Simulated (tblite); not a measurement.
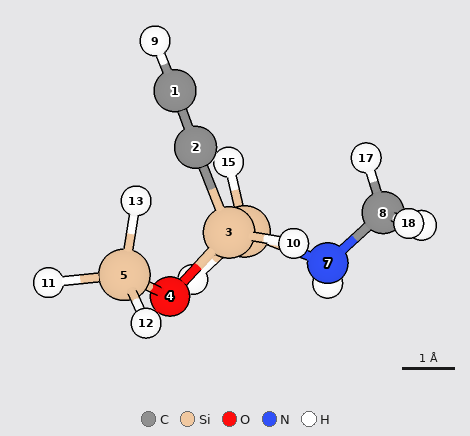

The starting structure (ball-and-stick view, seen at a tilt; atoms are numbered from 1 in the order of the input).

**Geometry relaxation of C₃H₁₁NOSi₃ (part 1 of 3)**

The run: geometry relaxation of C₃H₁₁NOSi₃. Method and program: GFN2-xTB geometry optimisation, gas phase (tblite 0.8.0).

**Input**
```
{"job": {"kind": "relax", "xc": "GFN2-xTB", "basis": "xTB"}, "charge": 0, "multiplicity": 1}
C     -1.841000     1.597500     1.887800
C     -1.376100     0.823000     1.093900
Si    -0.616700    -0.352200    -0.095500
O     -1.772100    -0.749200    -1.326000
Si    -3.395100    -0.705200    -0.724100
Si     1.176500     0.603500    -1.001900
N      2.619400    -0.444200    -0.970000
C      3.297000    -0.471400     0.310000
H     -2.275000     2.299500     2.571700
H     -0.275300    -1.544100     0.650200
H     -4.224100     0.145100    -1.625300
H     -3.908500    -2.087400    -0.724200
H     -3.462000    -0.091400     0.632400
H      0.885400     0.855800    -2.437100
H      1.400600     1.923400    -0.395000
H      3.297100    -0.213900    -1.724100
H      3.174400     0.449000     0.913200
H      2.923000    -1.377600     0.846500
H      4.362800    -0.650900     0.085200
```

The first line tells a small driver script what to run in tblite; the rest is the geometry in Å.

Machine: 1 CPU thread, shared host.

Run as:
```bash
OMP_NUM_THREADS=1 python <driver script> task.json out
```

**Log**
```
step      E/eV     max force
  0    -658.72524    2.962
  1    -659.01047    2.103
  2    -659.17795    2.097
  3    -659.19067    3.927
  4    -659.29644    0.975
  5    -659.35421    0.708
  6    -659.40054    1.113
  7    -659.45600    0.898
  8    -659.49441    0.535
  9    -659.52216    0.414
 10    -659.54582    0.445
 11    -659.56857    0.458
 12    -659.59183    0.384
 13    -659.61212    0.282
 14    -659.62586    0.237
 15    -659.63540    0.253
 16    -659.64282    0.165
 17    -659.64756    0.147
 18    -659.65226    0.176
 19    -659.65836    0.202
 20    -659.66510    0.222
 21    -659.67154    0.185
 22    -659.67722    0.211
 23    -659.68213    0.233
 24    -659.68695    0.232
 25    -659.69229    0.227
 26    -659.69791    0.166
 27    -659.70418    0.234
 28    -659.71145    0.258
 29    -659.71845    0.227
 30    -659.72401    0.197
 31    -659.72818    0.149
 32    -659.73162    0.171
 33    -659.73576    0.248
 34    -659.74133    0.239
 35    -659.74725    0.164
 36    -659.75261    0.168
 37    -659.75823    0.162
 38    -659.76253    0.310
 39    -659.76976    0.256
 40    -659.77588    0.167
 41    -659.78316    0.150
 42    -659.78691    0.163
 43    -659.79165    0.174
 44    -659.79438    0.164
 45    -659.79732    0.147
 46    -659.79928    0.164
 47    -659.80183    0.170
 48    -659.80530    0.134
 49    -659.80756    0.130
 50    -659.80996    0.150
 51    -659.81208    0.123
 52    -659.81428    0.117
 53    -659.81619    0.100
 54    -659.81789    0.114
 55    -659.81944    0.145
 56    -659.82084    0.131
 57    -659.82214    0.102
 58    -659.82336    0.101
 59    -659.82434    0.108
 60    -659.82533    0.126
 61    -659.82662    0.118
 62    -659.82834    0.093
 63    -659.83000    0.102
 64    -659.83177    0.096
 65    -659.83318    0.112
 66    -659.83468    0.114
 67    -659.83687    0.104
 68    -659.83965    0.123
 69    -659.84106    0.192
 70    -659.84234    0.146
 71    -659.84413    0.083
 72    -659.84504    0.066
 73    -659.84721    0.087
 74    -659.84912    0.103
 75    -659.85119    0.087
 76    -659.85229    0.087
 77    -659.85336    0.076
 78    -659.85435    0.076
 79    -659.85552    0.081
 80    -659.85656    0.073
 81    -659.85735    0.066
 82    -659.85794    0.124
 83    -659.85868    0.064
 84    -659.85943    0.046
 85    -659.85992    0.065
 86    -659.86042    0.069
 87    -659.86119    0.078
 88    -659.86204    0.073
 89    -659.86275    0.059
 90    -659.86323    0.059
 91    -659.86364    0.056
 92    -659.86407    0.053
 93    -659.86445    0.050
 94    -659.86471    0.048
 95    -659.86490    0.045
 96    -659.86511    0.046
 97    -659.86544    0.053
 98    -659.86591    0.064
 99    -659.86645    0.067
100    -659.86691    0.046
101    -659.86721    0.039
102    -659.86743    0.037
103    -659.86767    0.031
104    -659.86803    0.052
105    -659.86855    0.064
106    -659.86920    0.075
107    -659.86967    0.099
108    -659.87006    0.060
109    -659.87034    0.048
110    -659.87071    0.050
111    -659.87108    0.055
112    -659.87180    0.071
113    -659.87250    0.063
114    -659.87286    0.033
115    -659.87301    0.029
116    -659.87313    0.028
117    -659.87328    0.027
118    -659.87349    0.026
119    -659.87376    0.027
120    -659.87408    0.044
121    -659.87439    0.039
122    -659.87481    0.046
123    -659.87528    0.045
124    -659.87555    0.034
125    -659.87577    0.035
126    -659.87600    0.032
127    -659.87624    0.036
128    -659.87659    0.037
129    -659.87694    0.034
130    -659.87719    0.036
131    -659.87735    0.035
132    -659.87747    0.031
133    -659.87760    0.031
134    -659.87780    0.036
135    -659.87810    0.042
136    -659.87842    0.041
137    -659.87877    0.036
138    -659.87902    0.027
139    -659.87921    0.032
140    -659.87944    0.038
141    -659.87980    0.048
142    -659.88035    0.065
143    -659.88096    0.075
144    -659.88146    0.065
145    -659.88191    0.055
146    -659.88252    0.072
147    -659.88345    0.109
148    -659.88423    0.100
149    -659.88483    0.052
150    -659.88519    0.037
151    -659.88548    0.045
152    -659.88576    0.063
153    -659.88621    0.062
154    -659.88669    0.079
155    -659.88704    0.068
156    -659.88729    0.037
157    -659.88747    0.024
158    -659.88759    0.031
159    -659.88771    0.032
160    -659.88792    0.029
161    -659.88816    0.033
162    -659.88854    0.050
163    -659.88898    0.050
164    -659.88945    0.069
165    -659.88991    0.056
166    -659.89034    0.054
167    -659.89084    0.052
168    -659.89133    0.059
169    -659.89164    0.040
170    -659.89191    0.046
171    -659.89217    0.060
172    -659.89250    0.050
173    -659.89289    0.052
174    -659.89319    0.042
175    -659.89351    0.041
176    -659.89398    0.051
177    -659.89465    0.064
178    -659.89546    0.091
179    -659.89638    0.093
180    -659.89723    0.091
181    -659.89791    0.071
182    -659.89847    0.091
183    -659.89901    0.072
184    -659.89962    0.053
185    -659.90087    0.064
186    -659.90170    0.079
187    -659.90297    0.076
188    -659.90384    0.087
189    -659.90457    0.067
190    -659.90521    0.061
191    -659.90583    0.045
192    -659.90629    0.045
193    -659.90660    0.060
194    -659.90691    0.072
195    -659.90710    0.051
196    -659.90742    0.045
197    -659.90768    0.026
198    -659.90795    0.028
199    -659.90823    0.036
200    -659.90847    0.057
201    -659.90868    0.038
202    -659.90877    0.026
203    -659.90881    0.015
204    -659.90884    0.016
205    -659.90887    0.020
206    -659.90890    0.017
207    -659.90892    0.011
208    -659.90895    0.014
209    -659.90898    0.012
210    -659.90901    0.010
211    -659.90904    0.012
212    -659.90908    0.018
213    -659.90911    0.014
214    -659.90914    0.012
215    -659.90917    0.010
```

**Trajectory as extended XYZ (Å, eV, eV/Å), 25 of the 216 frames kept, from step=0 to step=215**
```
19
Properties=species:S:1:pos:R:3:forces:R:3 step=0 energy=-658.72524
C    -1.8410    1.5975    1.8878   -0.1760   0.5650   0.4610
C    -1.3761    0.8230    1.0939    0.0170   0.3180   0.4970
Si   -0.6167   -0.3522   -0.0955   -0.9280  -0.8680  -1.2610
O    -1.7721   -0.7492   -1.3260   -0.9830   0.7040   2.7040
Si   -3.3951   -0.7052   -0.7241    0.5980  -0.0060  -0.9410
Si    1.1765    0.6035   -1.0019    1.0220  -0.1400  -1.4320
N     2.6194   -0.4442   -0.9700   -0.5490   1.5240  -0.7920
C     3.2970   -0.4714    0.3100    0.5270  -0.9500  -0.0060
H    -2.2750    2.2995    2.5717    0.2790  -0.4400  -0.4140
H    -0.2753   -1.5441    0.6502   -0.2420  -0.4930   0.2930
H    -4.2241    0.1451   -1.6253    0.5200  -0.2880   0.1660
H    -3.9085   -2.0874   -0.7242    0.2810   0.2480   0.0100
H    -3.4620   -0.0914    0.6324   -0.1260  -0.4690  -0.6100
H     0.8854    0.8558   -2.4371    0.3470   0.0040   0.1990
H     1.4006    1.9234   -0.3950    0.1850   0.0930   0.0540
H     3.2971   -0.2139   -1.7241   -0.8090  -0.2440   0.7040
H     3.1744    0.4490    0.9132    0.1170  -0.5670  -0.1840
H     2.9230   -1.3776    0.8465    0.2090   0.8260   0.0120
H     4.3628   -0.6509    0.0852   -0.2890   0.1840   0.5400
19
Properties=species:S:1:pos:R:3:forces:R:3 step=9 energy=-659.52216
C    -1.8047    1.6261    1.9004    0.1490  -0.1410  -0.0210
C    -1.2581    0.8292    1.1848    0.1030   0.1070   0.2930
Si   -0.5790   -0.3827   -0.0417    0.0040  -0.0420  -0.1650
O    -1.8766   -0.6618   -1.0132   -0.0220  -0.0440  -0.1710
Si   -3.4846   -0.7252   -0.7559    0.1310   0.0400   0.1200
Si    1.1581    0.6573   -1.1293    0.1690  -0.1170   0.0470
N     2.6028   -0.2913   -0.9735    0.0840  -0.0680   0.0710
C     3.3064   -0.4893    0.2890   -0.0870   0.1220  -0.0190
H    -2.2630    2.2948    2.5620   -0.1080   0.2110   0.1270
H    -0.3808   -1.6423    0.6919    0.0330  -0.0270   0.0450
H    -4.1350    0.1513   -1.7414    0.1810  -0.2430   0.0540
H    -3.8612   -2.1440   -0.7630    0.0040   0.1660  -0.1490
H    -3.5889   -0.1798    0.5935   -0.4120  -0.0350   0.0060
H     1.0058    0.8978   -2.5803    0.1130  -0.0190   0.2150
H     1.4302    1.9330   -0.4225   -0.1100   0.0910  -0.1650
H     3.2377   -0.2482   -1.7538    0.0250  -0.0640   0.0490
H     3.2074    0.3875    0.9347    0.0070   0.0510  -0.0030
H     2.8988   -1.3393    0.8494   -0.0440   0.0330  -0.2270
H     4.3751   -0.6638    0.1366   -0.2200  -0.0230  -0.1090
19
Properties=species:S:1:pos:R:3:forces:R:3 step=18 energy=-659.65226
C    -1.7420    1.6298    1.9662    0.0380  -0.0300  -0.0040
C    -1.1405    0.8210    1.3102   -0.0630   0.0350   0.0810
Si   -0.5525   -0.3759    0.0183    0.1640  -0.0020  -0.0610
O    -1.8815   -0.6148   -0.9107   -0.0250   0.0290  -0.0420
Si   -3.4867   -0.7314   -0.7299   -0.1240  -0.0250  -0.0130
Si    1.1583    0.6624   -1.1382    0.1230   0.0340   0.0220
N     2.6166   -0.2443   -0.9861    0.0260  -0.0670   0.0470
C     3.2857   -0.4786    0.2754   -0.0230   0.0230   0.0300
H    -2.2453    2.3308    2.5630   -0.0080   0.1110   0.1360
H    -0.4061   -1.6641    0.7113    0.1410  -0.0490   0.0620
H    -4.0244    0.0739   -1.8174   -0.0060   0.0510  -0.0430
H    -3.8437   -2.1426   -0.8587    0.0490  -0.0250  -0.0080
H    -3.8695   -0.2322    0.5927   -0.0080  -0.0170  -0.1070
H     1.1122    0.8973   -2.5860   -0.1210  -0.0760  -0.0230
H     1.3756    1.9965   -0.5249   -0.0700   0.0290  -0.0210
H     3.2476   -0.2973   -1.7656   -0.0370   0.0290  -0.0470
H     3.2101    0.3902    0.9351   -0.0130   0.0170  -0.0150
H     2.8318   -1.3274    0.7964    0.0430  -0.0080  -0.0210
H     4.3444   -0.6841    0.1165   -0.0870  -0.0590   0.0270
19
Properties=species:S:1:pos:R:3:forces:R:3 step=27 energy=-659.70418
C    -1.6860    1.6559    2.0619    0.0650  -0.0410   0.0130
C    -1.1144    0.8128    1.4215   -0.0300   0.0470   0.0230
Si   -0.5272   -0.3475    0.0932    0.2260   0.0390  -0.0480
O    -1.8868   -0.5587   -0.7963    0.0730  -0.0560  -0.0490
Si   -3.4935   -0.7403   -0.7906   -0.0590  -0.0480   0.0100
Si    1.1465    0.6822   -1.1459    0.0220  -0.0670   0.0380
N     2.6010   -0.2462   -0.9990    0.0060   0.0960   0.1210
C     3.2612   -0.4873    0.2711   -0.0460  -0.0250   0.0200
H    -2.1543    2.3802    2.6615   -0.0130   0.0600   0.1070
H    -0.2472   -1.6455    0.7423   -0.0680   0.0570  -0.0060
H    -3.9529    0.0632   -1.9146    0.0070   0.0280  -0.0780
H    -3.7575   -2.1675   -0.9480    0.0190  -0.0500  -0.0520
H    -4.0672   -0.2795    0.4706    0.0340   0.0420   0.0250
H     1.0294    0.7895   -2.6083   -0.0540  -0.0260   0.0540
H     1.2966    2.0774   -0.6303    0.0480  -0.1680  -0.0950
H     3.2382   -0.2948   -1.7779   -0.0850   0.0750   0.0510
H     3.2062    0.3878    0.9275    0.0100  -0.0600  -0.0600
H     2.7853   -1.3253    0.7872   -0.0800   0.0190   0.0380
H     4.3126   -0.7475    0.1417   -0.0780   0.0790  -0.1130
19
Properties=species:S:1:pos:R:3:forces:R:3 step=36 energy=-659.75261
C    -1.5701    1.6986    2.2488    0.0310  -0.0670  -0.0730
C    -1.0787    0.8517    1.5483    0.0110   0.0970   0.0350
Si   -0.5057   -0.2883    0.1942    0.0920  -0.0090  -0.0030
O    -1.8750   -0.5593   -0.6556    0.0460  -0.0060  -0.0520
Si   -3.4588   -0.7698   -0.8812   -0.0140  -0.0640  -0.0820
Si    1.0814    0.6753   -1.1770   -0.0400  -0.0050   0.0480
N     2.5481   -0.2098   -0.9842   -0.0780  -0.0640  -0.0200
C     3.1947   -0.4986    0.2813   -0.0180   0.0490  -0.0890
H    -1.9996    2.4279    2.8736    0.0270  -0.0010   0.0900
H    -0.1454   -1.5812    0.8108   -0.1140   0.0430   0.0540
H    -3.7971    0.0172   -2.0616    0.0310   0.0650  -0.0540
H    -3.6216   -2.1991   -1.1272   -0.0410  -0.0630   0.0240
H    -4.2163   -0.3202    0.2823    0.0370  -0.0050   0.0560
H     0.8684    0.6051   -2.6319    0.0090   0.0070   0.0580
H     1.2777    2.1075   -0.8405   -0.0490   0.0020  -0.0310
H     3.1873   -0.2076   -1.7627    0.0270   0.0200   0.1120
H     3.2141    0.3713    0.9485    0.0280  -0.0130  -0.1040
H     2.6663   -1.2999    0.8114    0.0600   0.0620  -0.1250
H     4.2205   -0.8116    0.0905   -0.0440  -0.0500   0.1540
19
Properties=species:S:1:pos:R:3:forces:R:3 step=45 energy=-659.79732
C    -1.4756    1.7303    2.3995    0.0200  -0.0080  -0.0080
C    -1.0496    0.9364    1.6019   -0.0360  -0.0130  -0.0140
Si   -0.5140   -0.2453    0.2646    0.0530   0.0090  -0.0280
O    -1.8355   -0.5930   -0.6302    0.0110   0.0200   0.0230
Si   -3.3947   -0.8136   -0.9839    0.0190  -0.0020  -0.0690
Si    1.0263    0.6693   -1.1877    0.0000  -0.0750   0.0460
N     2.4889   -0.2357   -1.0026    0.0570   0.0340  -0.0650
C     3.1319   -0.5071    0.2682   -0.0160   0.0650  -0.0260
H    -1.8357    2.4207    3.1096    0.0280  -0.0200  -0.0070
H    -0.2107   -1.5123    0.9574   -0.0120   0.0360   0.0300
H    -3.6280   -0.0068   -2.1800   -0.0060   0.0170  -0.0070
H    -3.5689   -2.2415   -1.2517    0.0150   0.0190   0.0350
H    -4.1986   -0.3609    0.1464   -0.0330  -0.0070   0.0300
H     0.7335    0.4634   -2.6127    0.0240   0.0380  -0.0290
H     1.2354    2.1361   -1.0203   -0.0760  -0.1210   0.0340
H     3.1765   -0.0742   -1.7224   -0.0050  -0.0020  -0.0240
H     3.2171    0.3899    0.8881    0.0100   0.0190   0.0780
H     2.5543   -1.2530    0.8174    0.0070   0.0640   0.0010
H     4.1375   -0.8935    0.1061   -0.0580  -0.0740   0.0000
```

Time and hardware: the GFN2-xTB geometry optimisation behind this (19 atoms in its input) needed 3.6 s (wall time) on one thread of Arm Neoverse N1, with a peak memory of 0.18 GiB. The machine was shared, so the time is rough.
